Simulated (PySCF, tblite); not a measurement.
**C3H11GeN2P: geometry, infrared bands and NMR shifts**

Wanted: the infrared bands and NMR shifts of C3H11GeN2P (`C=C[N](C)[Ge@@H]([NH2])[PH2]`), by calculation.

The runs use tblite 0.8.0 and PySCF 2.14.0, with density-fitted response routines of our own; the level of theory stands in each step. All values are computed, except where a source is named. Atoms are numbered from 0 throughout.

## 1. Starting geometry

18 atoms, charge 0, multiplicity 1; geometry from: force field or distance geometry start.

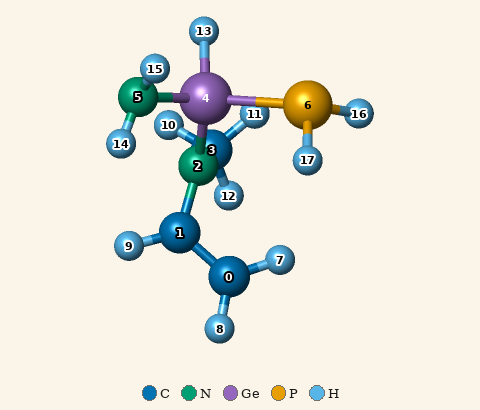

The starting geometry (carbon blue, nitrogen teal, germanium purple, phosphorus amber, hydrogen blue), atoms numbered; sticks join atoms by distance.

## 2. Geometry optimisation with GFN2-xTB

The job: settings as JSON, then the geometry in Å.

```
{"job": {"kind": "relax", "xc": "GFN2-xTB", "basis": "xTB"}, "charge": 0, "multiplicity": 1}
C     -1.523400     1.682400     0.558300
C     -1.191900     1.006400    -0.538000
N     -0.638200    -0.288800    -0.329300
C     -1.585700    -1.355800    -0.061900
Ge     1.159700    -0.696100    -0.399000
N      2.073400     0.110400    -1.785000
P      2.090000    -0.213200     1.615000
H     -1.374500     1.223700     1.531200
H     -1.948000     2.676100     0.493100
H     -1.313300     1.401000    -1.514300
H     -1.771500    -1.953900    -0.962400
H     -1.081100    -2.023000     0.699500
H     -2.537200    -0.970300     0.415100
H      1.241700    -2.252500    -0.580300
H      1.782800     1.091600    -2.013300
H      3.094200     0.077000    -1.550000
H      1.277700    -0.731600     2.683500
H      2.236500     1.223000     1.726300
```

On the command line:

```console
OMP_NUM_THREADS=1 python probes_run.py task.json out
```

One launch serves the whole session: the jobs run in the order shown.

The program printed:

```text
step      E/eV     max force
  0    -605.48430    2.146
  1    -605.73683    1.777
  2    -605.96106    1.403
  3    -606.13769    1.324
  4    -606.27493    1.215
  5    -606.33099    0.925
  6    -606.36909    0.367
  7    -606.38016    0.263
  8    -606.38675    0.168
  9    -606.39233    0.199
 10    -606.39807    0.215
 11    -606.40307    0.200
 12    -606.40678    0.138
 13    -606.40995    0.139
 14    -606.41353    0.167
 15    -606.41721    0.151
 16    -606.42060    0.128
 17    -606.42434    0.159
 18    -606.43011    0.218
 19    -606.44066    0.341
 20    -606.45711    0.451
 21    -606.47414    0.409
 22    -606.48904    0.217
 23    -606.49579    0.195
 24    -606.50271    0.205
 25    -606.51252    0.306
 26    -606.52253    0.277
 27    -606.52941    0.214
 28    -606.53547    0.225
 29    -606.54130    0.231
 30    -606.55192    0.211
 31    -606.56077    0.217
 32    -606.56872    0.240
 33    -606.57411    0.210
 34    -606.57952    0.283
 35    -606.58567    0.238
 36    -606.59467    0.232
 37    -606.60767    0.196
 38    -606.61320    0.186
 39    -606.62039    0.180
 40    -606.62616    0.175
 41    -606.63108    0.201
 42    -606.63488    0.130
 43    -606.63751    0.140
 44    -606.64012    0.145
 45    -606.64317    0.137
 46    -606.64721    0.168
 47    -606.65231    0.208
 48    -606.65760    0.194
 49    -606.66187    0.129
 50    -606.66588    0.128
 51    -606.67044    0.199
 52    -606.67449    0.380
 53    -606.67925    0.353
 54    -606.68638    0.216
 55    -606.69224    0.136
 56    -606.69588    0.159
 57    -606.69907    0.187
 58    -606.70347    0.164
 59    -606.70907    0.159
 60    -606.71319    0.152
 61    -606.71598    0.159
 62    -606.71951    0.170
 63    -606.72346    0.193
 64    -606.72760    0.192
 65    -606.73146    0.167
 66    -606.73538    0.177
 67    -606.73908    0.164
 68    -606.74206    0.110
 69    -606.74404    0.123
 70    -606.74582    0.124
 71    -606.74822    0.128
 72    -606.75194    0.147
 73    -606.75679    0.171
 74    -606.76146    0.164
 75    -606.76484    0.135
 76    -606.76752    0.115
 77    -606.77020    0.163
 78    -606.77370    0.179
 79    -606.77738    0.201
 80    -606.78068    0.145
 81    -606.78368    0.171
 82    -606.78685    0.160
 83    -606.79052    0.175
 84    -606.79556    0.191
 85    -606.80125    0.196
 86    -606.80794    0.259
 87    -606.81455    0.270
 88    -606.82285    0.212
 89    -606.82924    0.288
 90    -606.83656    0.296
 91    -606.84519    0.326
 92    -606.85465    0.253
 93    -606.85723    0.295
 94    -606.86362    0.258
 95    -606.86614    0.124
 96    -606.86873    0.166
 97    -606.87259    0.185
 98    -606.87491    0.149
 99    -606.87821    0.109
100    -606.88037    0.107
101    -606.88251    0.094
102    -606.88478    0.142
103    -606.88701    0.198
104    -606.88904    0.137
105    -606.89145    0.117
106    -606.89355    0.115
107    -606.89696    0.110
108    -606.89993    0.104
109    -606.90187    0.104
110    -606.90314    0.098
111    -606.90450    0.095
112    -606.90629    0.090
113    -606.90835    0.143
114    -606.91028    0.119
115    -606.91180    0.120
116    -606.91309    0.113
117    -606.91445    0.094
118    -606.91640    0.084
119    -606.91876    0.094
120    -606.92114    0.113
121    -606.92286    0.108
122    -606.92520    0.111
123    -606.92779    0.116
124    -606.93167    0.111
125    -606.93376    0.123
126    -606.93630    0.114
127    -606.93860    0.121
128    -606.94081    0.100
129    -606.94221    0.083
130    -606.94336    0.166
131    -606.94471    0.100
132    -606.94608    0.068
133    -606.94761    0.102
134    -606.94934    0.119
135    -606.95091    0.098
136    -606.95216    0.088
137    -606.95292    0.080
138    -606.95356    0.082
139    -606.95406    0.050
140    -606.95442    0.046
141    -606.95473    0.038
142    -606.95503    0.034
143    -606.95528    0.030
144    -606.95545    0.026
145    -606.95559    0.037
146    -606.95573    0.039
147    -606.95589    0.030
148    -606.95603    0.026
149    -606.95615    0.023
150    -606.95626    0.030
151    -606.95637    0.032
152    -606.95648    0.026
153    -606.95658    0.026
154    -606.95666    0.018
155    -606.95673    0.021
156    -606.95681    0.025
157    -606.95694    0.024
158    -606.95710    0.031
159    -606.95726    0.025
160    -606.95737    0.024
161    -606.95744    0.021
162    -606.95750    0.022
163    -606.95757    0.023
164    -606.95766    0.016
165    -606.95771    0.018
166    -606.95777    0.019
167    -606.95784    0.021
168    -606.95794    0.028
169    -606.95806    0.030
170    -606.95816    0.021
171    -606.95822    0.021
172    -606.95826    0.015
173    -606.95829    0.013
174    -606.95831    0.012
175    -606.95832    0.009
```

Along the way: (not every step is listed)

```tsv
step	energy from step 0 (eV)	largest force (eV/Å)
0	0.0000	2.1456
1	-0.2525	1.7772
2	-0.4768	1.4026
3	-0.6534	1.3236
4	-0.7906	1.2150
5	-0.8467	0.9248
6	-0.8848	0.3669
7	-0.8959	0.2635
8	-0.9025	0.1682
24	-1.0184	0.2054
40	-1.1419	0.1754
56	-1.2116	0.1589
72	-1.2676	0.1474
88	-1.3386	0.2115
104	-1.4047	0.1367
120	-1.4368	0.1126
136	-1.4679	0.0876
152	-1.4722	0.0258
168	-1.4736	0.0281
170	-1.4739	0.0207
171	-1.4739	0.0215
172	-1.4740	0.0145
173	-1.4740	0.0135
174	-1.4740	0.0117
175	-1.4740	0.0090
```

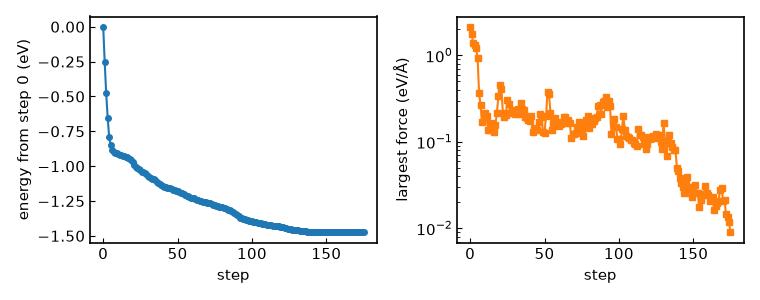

Energy and force, step by step.

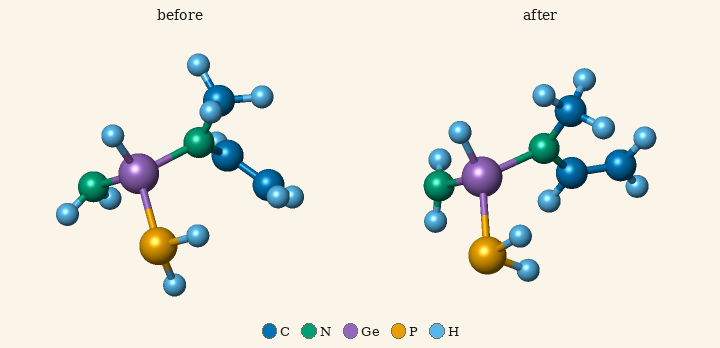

Before and after, at one scale.

Distances of close pairs at the start and the end, largest changes first:

```tsv
bond	before (Å)	after (Å)	change (Å)
P6–H17	1.448	1.390	-0.058
Ge4–P6	2.270	2.324	+0.053
P6–H16	1.439	1.389	-0.050
C1–N2	1.424	1.374	-0.050
Ge4–H13	1.569	1.521	-0.048
C3–H11	1.131	1.090	-0.041
N5–H14	1.048	1.009	-0.040
N5–H15	1.048	1.009	-0.039
```

The next job starts from the end point, and lists it.

## 3. Vibrational analysis with GFN2-xTB

The job: settings as JSON, then the geometry in Å.

```
{"job": {"kind": "ir", "xc": "GFN2-xTB", "basis": "xTB"}, "charge": 0, "multiplicity": 1}
C     -1.985950     1.624707     0.184450
C     -0.824226     1.077767    -0.161281
N     -0.500959    -0.256771    -0.213041
C     -1.510495    -1.198851     0.203572
Ge     1.302638    -0.768128    -0.303399
N      2.100514     0.015206    -1.726957
P      2.609923    -0.261192     1.549665
H     -2.839214     1.049349     0.493233
H     -2.114621     2.691133     0.147179
H     -0.001423     1.718825    -0.468073
H     -2.385245    -1.122243    -0.446784
H     -1.103063    -2.206939     0.123017
H     -1.828745    -1.025116     1.236902
H      1.163172    -2.238313    -0.666196
H      1.554309     0.143698    -2.565304
H      2.672816     0.831992    -1.575472
H      1.786621    -0.979694     2.407001
H      1.895188     0.910890     1.769833
```

The program printed:

```text
mode    cm-1     km/mol
  1      35.6      1.23
  2      60.8      0.53
  3      66.2     13.63
  4     123.0      2.21
  5     126.2      4.58
  6     145.3      8.31
  7     187.3     12.77
  8     234.1      3.67
  9     245.7      9.66
 10     276.1     14.34
 11     294.9      5.70
 12     337.6      4.12
 13     364.6     48.78
 14     454.4    291.74
 15     575.4    145.96
 16     614.9     10.52
 17     636.2      4.72
 18     643.5     61.56
 19     677.7     48.10
 20     711.0     25.42
 21     735.6     84.62
 22     772.2    147.76
 23     791.5     38.85
 24     959.2     91.89
 25     977.9     10.80
 26    1034.7     23.80
 27    1105.7      3.20
 28    1123.4      7.69
 29    1166.6     19.37
 30    1267.8     92.79
 31    1327.9      7.96
 32    1403.1      8.81
 33    1429.0     34.52
 34    1471.5      2.75
 35    1485.6     29.21
 36    1503.6     11.20
 37    1695.1    213.37
 38    1836.5    419.27
 39    2253.9    123.98
 40    2317.9    129.64
 41    2914.8     45.25
 42    2956.8     37.96
 43    2981.9     68.56
 44    2986.8     28.22
 45    3125.2     19.53
 46    3148.3     54.03
 47    3438.8      3.21
 48    3469.3      1.48
```

The strongest bands and the atoms that carry them (share of the mass-weighted mode):

```tsv
cm⁻¹	km/mol	atoms
454	291.7	H14 34 %, N5 32 %, H15 29 %
575	146.0	H13 69 %, H17 14 %
772	147.8	H15 33 %, H14 32 %, N5 13 %, H13 11 %
1268	92.8	N2 47 %, C1 23 %, H7 11 %
1695	213.4	C1 54 %, C0 36 %
1836	419.3	H13 98 %
2254	124.0	H17 59 %, H16 38 %
2318	129.6	H16 59 %, H17 38 %
```

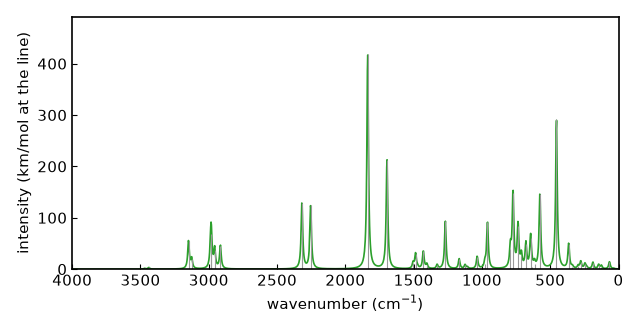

The infrared spectrum from these modes, unscaled. Lines are broadened to a width of 14 cm⁻¹ (Lorentzian).

## 4. Shielding tensors: PBE0/pcSseg-1

Settings changed since step 3:

```diff
@@ -1,2 +1,2 @@
-{"job": {"kind": "ir", "xc": "GFN2-xTB", "basis": "xTB"}, "charge": 0, "multiplicity": 1}
+{"job": {"kind": "nmr", "xc": "PBE0", "basis": "pcSseg-1"}, "charge": 0, "multiplicity": 1}
 C     -1.985950     1.624707     0.184450
```

Level: GIAO PBE0/pcSseg-1 NMR shielding, non-relativistic, gas phase.

The program printed:

```text
coarse grid: 66800 points
cycle   1  E = -2647.7608756386  dE = -1.591e-03  |g| = 1.003e+00  |ddm| = 3.881e+00
cycle   2  E = -2647.6762247343  dE =  8.465e-02  |g| = 1.159e+00  |ddm| = 1.331e+00
cycle   3  E = -2647.8672295051  dE = -1.910e-01  |g| = 1.465e-01  |ddm| = 8.947e-01
cycle   4  E = -2647.8711990557  dE = -3.970e-03  |g| = 7.237e-02  |ddm| = 1.763e-01
cycle   5  E = -2647.8722397326  dE = -1.041e-03  |g| = 1.990e-02  |ddm| = 6.824e-02
cycle   6  E = -2647.8723242906  dE = -8.456e-05  |g| = 5.219e-03  |ddm| = 1.934e-02
cycle   7  E = -2647.8723295812  dE = -5.291e-06  |g| = 1.261e-03  |ddm| = 5.511e-03
final grid: 139664 points
cycle   8  E = -2647.8723212372  dE =  1.827e-07  |g| = 1.677e-03  |ddm| = 4.223e-03
cycle   9  E = -2647.8723204602  dE =  7.771e-07  |g| = 2.513e-03  |ddm| = 4.489e-03
cycle  10  E = -2647.8723219383  dE = -1.478e-06  |g| = 3.105e-04  |ddm| = 2.540e-03
cycle  11  E = -2647.8723219607  dE = -2.242e-08  |g| = 6.989e-05  |ddm| = 2.996e-04
cycle  12  E = -2647.8723219617  dE = -9.827e-10  |g| = 9.893e-06  |ddm| = 6.799e-05
converged SCF energy = -2647.8723219617

GIAO shielding tensors (ppm)
atom      isotropic    diamagn.    paramagn.     s11        s22        s33       span
  0 C      101.538     255.959    -154.421     16.600    114.131    173.882    157.282
  1 C       42.005     254.952    -212.947    -73.278     58.101    141.191    214.469
  2 N      157.800     336.215    -178.414     93.959    168.153    211.289    117.331
  3 C      152.579     246.557     -93.978    128.286    147.276    182.176     53.891
  4 Ge    1290.155    2759.373   -1469.217   1205.897   1279.694   1384.875    178.978
  5 N      242.577     322.507     -79.930    202.210    243.920    281.602     79.392
  6 P      610.108     967.067    -356.959    562.759    631.416    636.150     73.390
  7 H       27.915      32.865      -4.950     24.975     25.230     33.539      8.564
  8 H       27.675      30.531      -2.856     25.362     25.790     31.873      6.511
  9 H       25.198      34.949      -9.750     20.814     23.310     31.471     10.657
 10 H       28.934      30.811      -1.877     24.870     25.549     36.383     11.513
 11 H       28.844      31.614      -2.770     23.646     28.674     34.212     10.566
 12 H       29.188      31.631      -2.443     25.047     26.656     35.860     10.813
 13 H       26.296      30.563      -4.267     19.249     22.004     37.635     18.386
 14 H       31.304      33.449      -2.145     23.091     26.696     44.125     21.034
 15 H       30.811      32.829      -2.017     23.323     27.252     41.859     18.535
 16 H       30.538      30.674      -0.136     25.061     27.875     38.677     13.617
 17 H       30.328      31.359      -1.032     24.552     28.874     37.558     13.007
```

Run time: 65 s. Hardware: 1 thread of Arm Neoverse N1, shared host; peak memory 1 GiB.

The references, computed at this level on geometries of the same kind, shield at (ppm): ¹H TMS 31.72, ¹³C TMS 186.9, ¹⁵N NH3 267.7, ³¹P H3PO4 318.4, ⁷³Ge GeMe4 1331. Their shielding less the atom's gives the shift. The references are single molecules in the gas phase, so shifts against H2O, NH3, PH3, H3PO4 or CFCl3 are not on the usual liquid scales and can be off by tens of ppm. Atoms listed in one row are averaged.

```tsv
atoms	environment	σ (ppm)	δ (ppm)
C1	alkene carbon bearing nitrogen	42.0	144.9
C0	β carbon of an enol-ether or enamine type C=C	101.5	85.4
C3	methyl carbon bonded to N	152.6	34.3
H9	hydrogen on an alkene carbon bearing nitrogen	25.20	6.52
H13	hydrogen on a germanium bonded to 2 N, P	26.30	5.42
H8	hydrogen on a β carbon of an enol-ether or enamine type C=C	27.68	4.04
H7	hydrogen on a β carbon of an enol-ether or enamine type C=C	27.91	3.80
H10, H11, H12	hydrogen on a methyl carbon bonded to N	28.99	2.73
H16, H17	hydrogen on a phosphorus bonded to Ge	30.43	1.28
H14, H15	hydrogen on a nitrogen bonded to Ge	31.06	0.66
N2	enamine nitrogen	157.8	109.9
N5	nitrogen bonded to Ge, 2 H	242.6	25.2
Ge4	germanium bonded to 2 N, P, H	1290	41
P6	phosphorus bonded to Ge, 2 H	610.1	-291.7
```

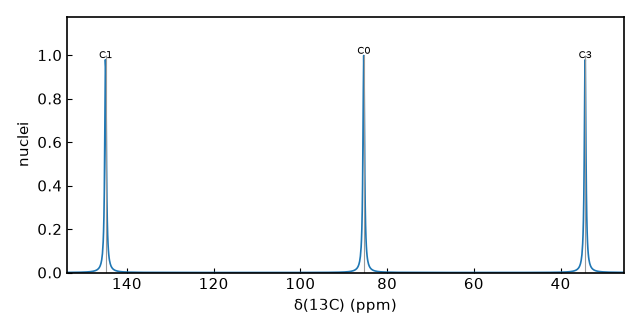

¹³C lines at the computed shifts, without couplings. Lines are broadened to a width of 0.44 ppm (Lorentzian).

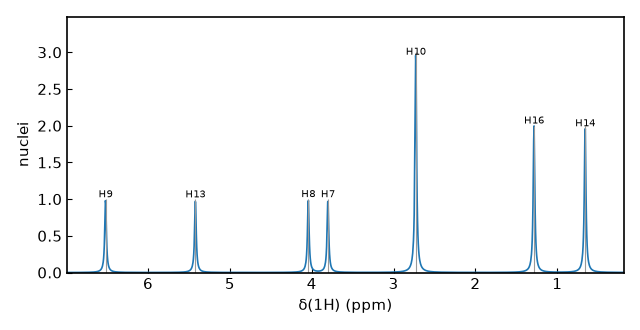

¹H lines at the computed shifts, without couplings. Lines are broadened to a width of 0.02 ppm (Lorentzian).

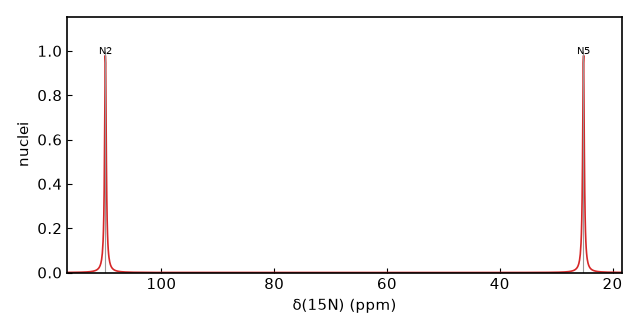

¹⁵N lines at the computed shifts, without couplings. Lines are broadened to a width of 0.34 ppm (Lorentzian).

The run also stored atomic charges by several schemes (e):

```tsv
atoms	Mulliken	IAO	Hirshfeld	ESP fit
C0	-0.26	-0.44	-0.17	-0.60
C1	0.08	-0.04	-0.02	-0.13
N2	-0.85	-0.41	-0.15	-0.14
C3	-0.06	-0.30	-0.07	-0.42
Ge4	0.68	0.83	0.40	0.71
N5	-0.67	-0.80	-0.32	-1.03
P6	-0.07	-0.10	-0.01	-0.33
```

Mulliken charges:

C0 -0.26; C1 0.08; N2 -0.85; C3 -0.06; Ge4 0.68; N5 -0.67; P6 -0.07; H7 0.11; H8 0.11; H9 0.08; H10 0.12; H11 0.12; H12 0.11; H13 0.00; H14 0.19; H15 0.19; H16 0.06; H17 0.06

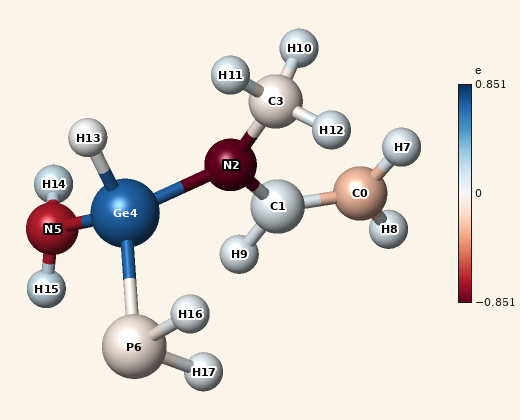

Mulliken charges, as colours on the atoms.

Mayer bond orders: C0–C1 1.87, C1–N2 1.07, N2–C3 0.97, N2–Ge4 0.74, Ge4–N5 0.98, Ge4–P6 1.02.

## 5. Outcome

```
                                                              quantity                                         value
                             strongest single infrared mode (GFN2-xTB)                         1836 cm⁻¹, 419 km/mol
                                          zero-point energy (GFN2-xTB)                                 83.6 kcal/mol
                                ¹³C shifts against TMS (PBE0/pcSseg-1)                         144.9, 85.4, 34.3 ppm
¹H shifts against TMS (PBE0/pcSseg-1, means over atoms taken as alike)  6.52, 5.42, 4.04, 3.80, 2.73, 1.28, 0.66 ppm
                                ¹⁵N shifts against NH3 (PBE0/pcSseg-1)                               109.9, 25.2 ppm
                             ⁷³Ge shifts against GeMe4 (PBE0/pcSseg-1)                                        41 ppm
                              ³¹P shifts against H3PO4 (PBE0/pcSseg-1)                                    -291.7 ppm
```

**Reading.** Over 175 steps the energy fell by 1.474 eV; of the close pairs, P6–H17 changed most, 1.448 to 1.390 Å. All 48 modes are real, so the xTB geometry is a minimum. The strongest single mode, at 1836 cm⁻¹, moves mainly H13. GFN2-xTB is a fitted tight-binding method: band positions and strengths are rough. Its intensities can rank the bands wrongly. The most deshielded carbon is C1 (alkene carbon bearing nitrogen), at 144.9 ppm: an sp2 carbon further deshielded by the attached heteroatom. H9 (hydrogen on an alkene carbon bearing nitrogen) lies farthest downfield among hydrogen, at 6.52 ppm; attached to an sp2 carbon and in the plane of the double bond. At PBE0/pcSseg-1: The largest span, 214 ppm, is at C1, where the paramagnetic term is -213 ppm. Spin-orbit coupling is left out, which matters for shieldings and couplings at and beside the heavy atoms.
